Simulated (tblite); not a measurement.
**C$_{5}$H$_{5}$NSSi: geometry relaxation**

C$_{5}$H$_{5}$NSSi, computed with GFN2-xTB geometry optimisation, gas phase (tblite 0.8.0).

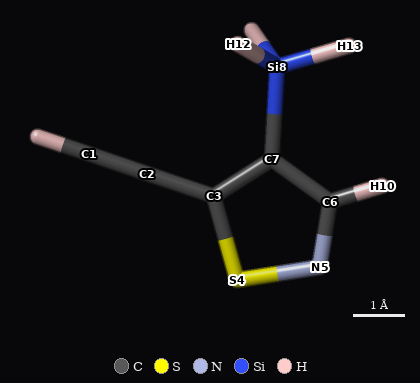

**Figure 1.** The structure as given in the input (stick view, seen at a tilt; atoms are numbered from 1 in the order of the input). Bond lengths as drawn: C–C 1.21 to 1.42 Å, C–H 1.06 to 1.09 Å, C–N 1.33 Å, C–S 1.73 Å, C–Si 1.86 Å, H–Si 1.48 to 1.50 Å and N–S 1.67 Å.

## Results in brief

| quantity | value |
| --- | --- |
| outcome | converged |
| total energy | −573.2825 eV |
| hardware | 1 CPU thread, shared host |
| peak memory | 0.89 GiB |

## Input
```
{"job": {"xc": "GFN2-xTB", "basis": "xTB", "kind": "relax"}, "charge": 0, "multiplicity": 1}
C      2.981900    -0.120100    -0.670700
C      1.878200     0.349000    -0.480100
C      0.597700     0.888700    -0.230100
S      0.235800     2.576800    -0.343300
N     -1.375600     2.435000     0.055900
C     -1.658300     1.150800     0.249000
C     -0.575100     0.240300     0.100500
Si    -0.780100    -1.585800     0.354900
H      3.947000    -0.526200    -0.846500
H     -2.683400     0.914400     0.516500
H     -0.453600    -2.337100    -0.890700
H      0.080700    -2.084900     1.449900
H     -2.199800    -1.900300     0.716900
```

The first line tells a small driver script what to run in tblite; the rest is the geometry in Å.

Command:
```bash
OMP_NUM_THREADS=1 python <driver script> task.json out
```

## What the program printed
```
step      E/eV     max force
  0    -573.13231    1.698
  1    -573.19744    1.831
  2    -573.21208    2.398
  3    -573.25028    0.472
  4    -573.26063    0.413
  5    -573.27381    0.319
  6    -573.27758    0.140
  7    -573.27900    0.071
  8    -573.27948    0.055
  9    -573.27980    0.045
 10    -573.28014    0.044
 11    -573.28049    0.052
 12    -573.28081    0.062
 13    -573.28111    0.055
 14    -573.28138    0.040
 15    -573.28158    0.034
 16    -573.28158    0.034
 17    -573.28164    0.031
 18    -573.28167    0.100
 19    -573.28176    0.020
 20    -573.28179    0.022
 21    -573.28187    0.027
 22    -573.28192    0.022
 23    -573.28197    0.018
 24    -573.28202    0.018
 25    -573.28206    0.024
 26    -573.28210    0.029
 27    -573.28215    0.023
 28    -573.28219    0.021
 29    -573.28222    0.017
 30    -573.28225    0.021
 31    -573.28228    0.019
 32    -573.28229    0.010
 33    -573.28230    0.007
 34    -573.28231    0.006
 35    -573.28232    0.009
 36    -573.28232    0.010
 37    -573.28233    0.008
 38    -573.28234    0.006
 39    -573.28234    0.007
 40    -573.28235    0.009
 41    -573.28236    0.011
 42    -573.28237    0.015
 43    -573.28238    0.014
 44    -573.28240    0.009
 45    -573.28240    0.010
 46    -573.28241    0.011
 47    -573.28242    0.009
 48    -573.28243    0.009
 49    -573.28244    0.009
 50    -573.28245    0.010
 51    -573.28246    0.013
 52    -573.28246    0.010
 53    -573.28247    0.004
```

## Trajectory as extended XYZ (Å, eV, eV/Å), 12 frames, from step=0 to step=53
```
13
Properties=species:S:1:pos:R:3:forces:R:3 step=0 energy=-573.13231
C     2.9819   -0.1201   -0.6707   -0.7830   0.3620   0.1240
C     1.8782    0.3490   -0.4801    0.4590  -0.2310   0.0000
C     0.5977    0.8887   -0.2301   -0.1090  -0.0370  -0.0970
S     0.2358    2.5768   -0.3433   -0.5620   0.6300   0.1310
N    -1.3756    2.4350    0.0559    1.0030  -1.3590  -0.1780
C    -1.6583    1.1508    0.2490    0.6390   1.1050  -0.1740
C    -0.5751    0.2403    0.1005   -0.6360  -0.0780   0.1880
Si   -0.7801   -1.5858    0.3549   -0.3030  -1.2040   0.0460
H     3.9470   -0.5262   -0.8465   -0.4590   0.1900   0.0730
H    -2.6834    0.9144    0.5165    0.3980  -0.1160  -0.0930
H    -0.4536   -2.3371   -0.8907   -0.0500   0.3000   0.3260
H     0.0807   -2.0849    1.4499   -0.0940   0.1900  -0.2020
H    -2.1998   -1.9003    0.7169    0.4960   0.2480  -0.1460
13
Properties=species:S:1:pos:R:3:forces:R:3 step=4 energy=-573.26063
C     2.9615   -0.1096   -0.6679    0.0110   0.0120  -0.0090
C     1.8657    0.3515   -0.4734   -0.3830   0.1170   0.0990
C     0.5835    0.8840   -0.2330   -0.0640  -0.0090  -0.0150
S     0.2303    2.5974   -0.3406    0.2230  -0.1470  -0.0180
N    -1.3367    2.4155    0.0445    0.0030  -0.1110  -0.0090
C    -1.6383    1.1597    0.2479    0.1750   0.0580  -0.0320
C    -0.5870    0.2237    0.1068    0.0660  -0.0910   0.0050
Si   -0.7898   -1.6270    0.3569    0.0480  -0.0160   0.0130
H     3.9215   -0.5154   -0.8424   -0.2790   0.1260   0.0470
H    -2.6571    0.9123    0.5101    0.1630   0.0010  -0.0370
H    -0.4542   -2.3256   -0.8805    0.0390  -0.0070  -0.0700
H     0.0789   -2.0766    1.4426    0.0620   0.0200   0.0260
H    -2.1827   -1.8892    0.7112   -0.0640   0.0460   0.0020
13
Properties=species:S:1:pos:R:3:forces:R:3 step=9 energy=-573.27980
C     2.9386   -0.0976   -0.6649   -0.0190   0.0090   0.0020
C     1.8417    0.3528   -0.4652   -0.0030  -0.0410   0.0040
C     0.5730    0.8807   -0.2325   -0.0300  -0.0200   0.0200
S     0.2510    2.5861   -0.3426    0.0310   0.0110  -0.0130
N    -1.3200    2.4116    0.0390   -0.0210   0.0190   0.0040
C    -1.6233    1.1590    0.2456   -0.0030   0.0220  -0.0050
C    -0.5865    0.2130    0.1090   -0.0320  -0.0300   0.0100
Si   -0.7862   -1.6368    0.3577    0.0110  -0.0160   0.0010
H     3.8902   -0.5003   -0.8373    0.0410  -0.0050  -0.0090
H    -2.6373    0.9114    0.5060   -0.0320   0.0130   0.0080
H    -0.4479   -2.3254   -0.8888    0.0170   0.0060   0.0050
H     0.0896   -2.0736    1.4463    0.0180   0.0090  -0.0150
H    -2.1873   -1.8804    0.7100    0.0220   0.0220  -0.0120
13
Properties=species:S:1:pos:R:3:forces:R:3 step=14 energy=-573.28138
C     2.9367   -0.0966   -0.6650   -0.0070  -0.0090   0.0040
C     1.8333    0.3367   -0.4608    0.0080  -0.0100   0.0070
C     0.5663    0.8712   -0.2269    0.0150  -0.0020  -0.0190
S     0.2570    2.5796   -0.3443   -0.0290  -0.0210   0.0160
N    -1.3179    2.4160    0.0377    0.0240  -0.0200  -0.0110
C    -1.6288    1.1653    0.2453   -0.0060  -0.0220   0.0110
C    -0.5976    0.2111    0.1121    0.0140   0.0200   0.0010
Si   -0.7810   -1.6406    0.3572   -0.0080   0.0320  -0.0060
H     3.8917   -0.4949   -0.8387   -0.0190   0.0150   0.0000
H    -2.6441    0.9203    0.5073   -0.0070   0.0390  -0.0050
H    -0.4384   -2.3247   -0.8903    0.0130   0.0010   0.0040
H     0.1011   -2.0709    1.4426    0.0120   0.0000  -0.0070
H    -2.1827   -1.8719    0.7061   -0.0110  -0.0230   0.0060
13
Properties=species:S:1:pos:R:3:forces:R:3 step=19 energy=-573.28176
C     2.9358   -0.0977   -0.6646    0.0100  -0.0110   0.0000
C     1.8324    0.3340   -0.4596   -0.0120   0.0070   0.0030
C     0.5663    0.8701   -0.2277   -0.0060  -0.0020   0.0020
S     0.2568    2.5779   -0.3436    0.0120   0.0020  -0.0030
N    -1.3164    2.4146    0.0369   -0.0150   0.0130   0.0020
C    -1.6296    1.1647    0.2461   -0.0020   0.0010   0.0010
C    -0.5981    0.2117    0.1127   -0.0020  -0.0090   0.0010
Si   -0.7812   -1.6388    0.3568   -0.0020  -0.0130   0.0050
H     3.8911   -0.4932   -0.8392    0.0050   0.0000  -0.0020
H    -2.6465    0.9255    0.5072    0.0030   0.0160  -0.0040
H    -0.4356   -2.3242   -0.8898    0.0070   0.0080   0.0080
H     0.1036   -2.0702    1.4408   -0.0010   0.0060  -0.0140
H    -2.1830   -1.8738    0.7062    0.0030  -0.0180   0.0020
13
Properties=species:S:1:pos:R:3:forces:R:3 step=24 energy=-573.28202
C     2.9347   -0.1010   -0.6636   -0.0150   0.0100   0.0010
C     1.8323    0.3344   -0.4592    0.0050  -0.0140  -0.0020
C     0.5653    0.8693   -0.2276   -0.0040  -0.0050   0.0070
S     0.2578    2.5778   -0.3437    0.0090  -0.0080  -0.0020
N    -1.3158    2.4161    0.0366    0.0040   0.0090  -0.0010
C    -1.6298    1.1664    0.2461   -0.0050   0.0110  -0.0020
C    -0.5997    0.2114    0.1133   -0.0120   0.0070   0.0000
Si   -0.7837   -1.6398    0.3575    0.0080   0.0090  -0.0030
H     3.8915   -0.4925   -0.8400   -0.0030  -0.0030   0.0020
H    -2.6482    0.9332    0.5062    0.0000  -0.0080   0.0010
H    -0.4313   -2.3220   -0.8882    0.0010  -0.0010  -0.0090
H     0.1061   -2.0685    1.4370    0.0060   0.0000   0.0090
H    -2.1835   -1.8843    0.7079    0.0060  -0.0070  -0.0010
13
Properties=species:S:1:pos:R:3:forces:R:3 step=28 energy=-573.28219
C     2.9332   -0.1017   -0.6633    0.0050   0.0000  -0.0020
C     1.8301    0.3314   -0.4586   -0.0170  -0.0100   0.0080
C     0.5635    0.8671   -0.2257    0.0000   0.0070  -0.0080
S     0.2605    2.5759   -0.3441    0.0050   0.0080   0.0020
N    -1.3139    2.4197    0.0359    0.0010  -0.0080  -0.0020
C    -1.6314    1.1708    0.2455    0.0010  -0.0090   0.0020
C    -0.6039    0.2129    0.1137    0.0080  -0.0050   0.0030
Si   -0.7831   -1.6391    0.3573    0.0060  -0.0080   0.0010
H     3.8902   -0.4927   -0.8400   -0.0070  -0.0010   0.0010
H    -2.6493    0.9365    0.5059   -0.0080   0.0090   0.0000
H    -0.4283   -2.3201   -0.8892   -0.0020   0.0080   0.0010
H     0.1092   -2.0668    1.4364   -0.0030   0.0080  -0.0030
H    -2.1812   -1.8934    0.7085    0.0110   0.0020  -0.0030
13
Properties=species:S:1:pos:R:3:forces:R:3 step=33 energy=-573.28230
C     2.9315   -0.1018   -0.6632   -0.0030  -0.0020   0.0010
C     1.8269    0.3268   -0.4569    0.0050   0.0020  -0.0020
C     0.5621    0.8663   -0.2258   -0.0010  -0.0010   0.0040
S     0.2621    2.5756   -0.3438    0.0000  -0.0050  -0.0010
N    -1.3126    2.4203    0.0352   -0.0060   0.0020   0.0030
C    -1.6321    1.1721    0.2455   -0.0020   0.0000   0.0000
C    -0.6056    0.2131    0.1145   -0.0020   0.0000  -0.0010
Si   -0.7813   -1.6394    0.3571    0.0030   0.0020   0.0000
H     3.8880   -0.4935   -0.8397    0.0010  -0.0050   0.0010
H    -2.6512    0.9412    0.5054   -0.0010   0.0010   0.0000
H    -0.4261   -2.3173   -0.8903    0.0030   0.0010  -0.0060
H     0.1116   -2.0639    1.4361    0.0060   0.0020   0.0030
H    -2.1777   -1.8992    0.7083   -0.0030   0.0040   0.0000
13
Properties=species:S:1:pos:R:3:forces:R:3 step=38 energy=-573.28234
C     2.9307   -0.1033   -0.6631   -0.0010  -0.0040   0.0010
C     1.8264    0.3263   -0.4567   -0.0020   0.0010   0.0010
C     0.5615    0.8657   -0.2251    0.0000   0.0010  -0.0020
S     0.2617    2.5748   -0.3437   -0.0030   0.0050   0.0020
N    -1.3132    2.4205    0.0355    0.0050  -0.0010  -0.0020
C    -1.6331    1.1722    0.2457    0.0010   0.0010   0.0000
C    -0.6066    0.2130    0.1146    0.0000   0.0010   0.0010
Si   -0.7798   -1.6396    0.3569   -0.0020   0.0010  -0.0010
H     3.8871   -0.4958   -0.8393   -0.0040  -0.0020   0.0010
H    -2.6525    0.9429    0.5052    0.0010  -0.0060   0.0000
H    -0.4243   -2.3154   -0.8922    0.0020   0.0020   0.0050
H     0.1142   -2.0616    1.4366    0.0000   0.0010  -0.0050
H    -2.1765   -1.8992    0.7079    0.0040   0.0000  -0.0010
13
Properties=species:S:1:pos:R:3:forces:R:3 step=43 energy=-573.28238
C     2.9278   -0.1076   -0.6620   -0.0030   0.0020   0.0000
C     1.8252    0.3264   -0.4562    0.0000  -0.0040  -0.0010
C     0.5606    0.8665   -0.2252    0.0020   0.0080   0.0030
S     0.2608    2.5756   -0.3430    0.0020   0.0000  -0.0020
N    -1.3138    2.4207    0.0355   -0.0130   0.0050   0.0030
C    -1.6341    1.1725    0.2457    0.0020   0.0000   0.0000
C    -0.6074    0.2138    0.1151    0.0040   0.0020  -0.0050
Si   -0.7782   -1.6386    0.3563    0.0050   0.0020   0.0010
H     3.8838   -0.5008   -0.8384   -0.0010  -0.0050   0.0010
H    -2.6534    0.9419    0.5050    0.0050   0.0020  -0.0010
H    -0.4199   -2.3121   -0.8924    0.0010  -0.0050  -0.0050
H     0.1182   -2.0582    1.4344    0.0020  -0.0040   0.0040
H    -2.1740   -1.8998    0.7075   -0.0060  -0.0040   0.0020
13
Properties=species:S:1:pos:R:3:forces:R:3 step=48 energy=-573.28243
C     2.9251   -0.1114   -0.6610    0.0010   0.0020   0.0000
C     1.8238    0.3262   -0.4558    0.0030   0.0080   0.0000
C     0.5603    0.8691   -0.2247   -0.0020  -0.0020  -0.0020
S     0.2591    2.5778   -0.3426   -0.0030   0.0020   0.0010
N    -1.3160    2.4218    0.0359    0.0060  -0.0020  -0.0010
C    -1.6346    1.1731    0.2457   -0.0010   0.0000  -0.0010
C    -0.6072    0.2153    0.1144   -0.0020   0.0000   0.0030
Si   -0.7758   -1.6376    0.3558    0.0010   0.0000  -0.0020
H     3.8799   -0.5075   -0.8371   -0.0020  -0.0040   0.0010
H    -2.6535    0.9410    0.5048   -0.0020   0.0020   0.0000
H    -0.4158   -2.3103   -0.8936   -0.0030  -0.0010   0.0030
H     0.1222   -2.0562    1.4333   -0.0030  -0.0020   0.0000
H    -2.1718   -1.9010    0.7072    0.0080  -0.0020  -0.0020
13
Properties=species:S:1:pos:R:3:forces:R:3 step=53 energy=-573.28247
C     2.9226   -0.1143   -0.6601   -0.0010   0.0000   0.0000
C     1.8233    0.3287   -0.4557   -0.0010   0.0000   0.0000
C     0.5597    0.8716   -0.2249    0.0000   0.0010   0.0000
S     0.2574    2.5802   -0.3421    0.0030  -0.0030   0.0000
N    -1.3173    2.4226    0.0363   -0.0030   0.0010   0.0000
C    -1.6355    1.1738    0.2454    0.0010   0.0000   0.0020
C    -0.6074    0.2167    0.1143    0.0010   0.0000  -0.0010
Si   -0.7728   -1.6366    0.3549    0.0010   0.0000   0.0010
H     3.8754   -0.5155   -0.8356   -0.0010   0.0010   0.0000
H    -2.6544    0.9416    0.5047    0.0010   0.0000  -0.0010
H    -0.4129   -2.3094   -0.8941    0.0000  -0.0010  -0.0010
H     0.1250   -2.0552    1.4326    0.0000   0.0000   0.0010
H    -2.1676   -1.9036    0.7067   -0.0010   0.0000   0.0000
```

Time and hardware: the GFN2-xTB geometry optimisation behind this (13 atoms in its input) took 0.35 s (wall time) on one thread of Arm Neoverse V1. The machine was shared with other jobs, which can slow a run.
